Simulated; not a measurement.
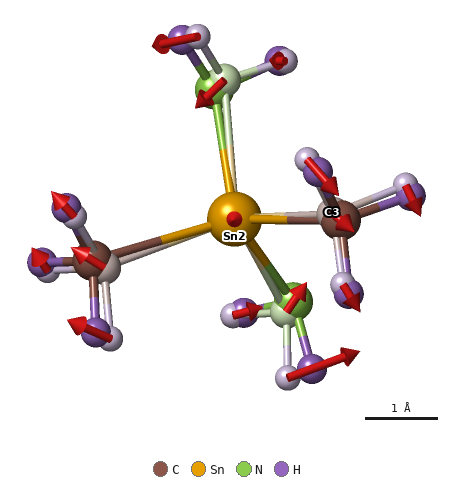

This is a relaxation of C₂H₁₀N₂Sn (coarse preliminary run). The starting structure is drawn faded, the final one solid; red arrows show the displacements, 3 times their true length. The two geometries are superimposed by the best rigid fit.

Style: ball-and-stick. Shown from a free direction.

The start comes from a force field.

These are results of RKS PBE-D4/def2-SVP, not measurements. Set-up: force threshold 0.03 eV/Å; at most 200 steps.

> Describe the change and its energy.

The atom that moves furthest after the best rigid fit is an H atom (0.37 Å). By element the largest moves are H 0.37 Å, N 0.20 Å, C 0.19 Å, Sn 0.08 Å. Among the contacts that change: H–N 0.925 → 1.029 Å, C–Sn 2.096 → 2.176 Å, C–H 1.185 → 1.107 Å, C–Sn 2.120 → 2.176 Å. Among the angles between lasting bonds that change: N–Sn–N 108.9° → 100.8°, C–Sn–N 108.9° → 116.6°, C–Sn–N 112.1° → 105.2°. Over 5 geometry steps the energy falls by 67.0 kJ/mol. Largest force component: 6.9 eV/Å at the start, 0.02 eV/Å at the end. The run took 9 s on 4 threads of Arm Neoverse V2 (shared host).
